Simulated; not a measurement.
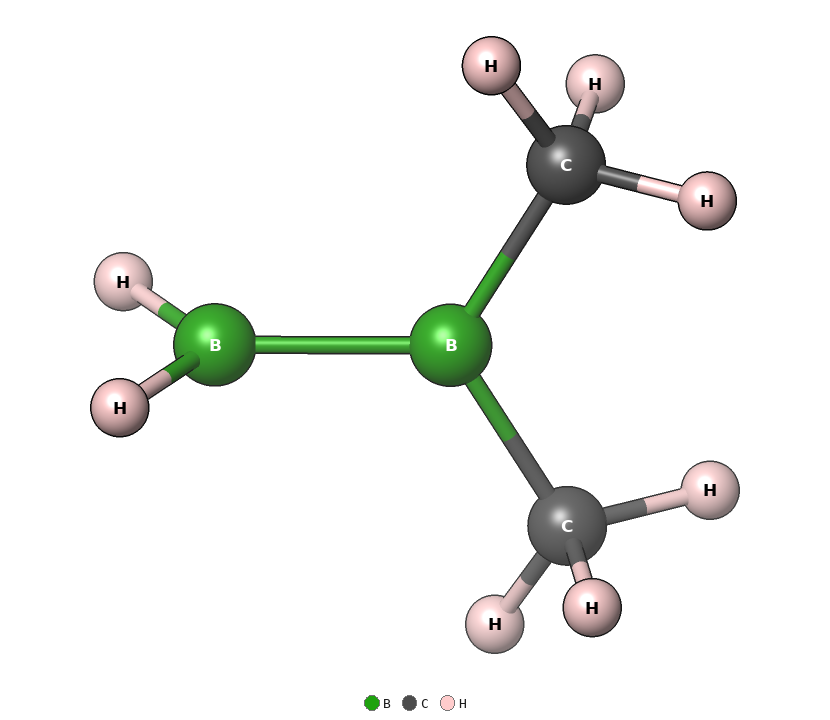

Orthographic view. Depth is shown by fading: the farther an atom, the more it takes the colour of the background. The geometry was computed by an optimisation with PBE-D4/def2-SVP. No frequency run is at hand to confirm it as a minimum.

> Give the standard InChI.

InChI=1S/C2H8B2/c1-4(2)3/h3H2,1-2H3

Cost: the run behind this (12 atoms in its input) took 13 s of wall time on 2 threads of Arm Neoverse V2. The host was shared, so the time is rough. The program was a development build.
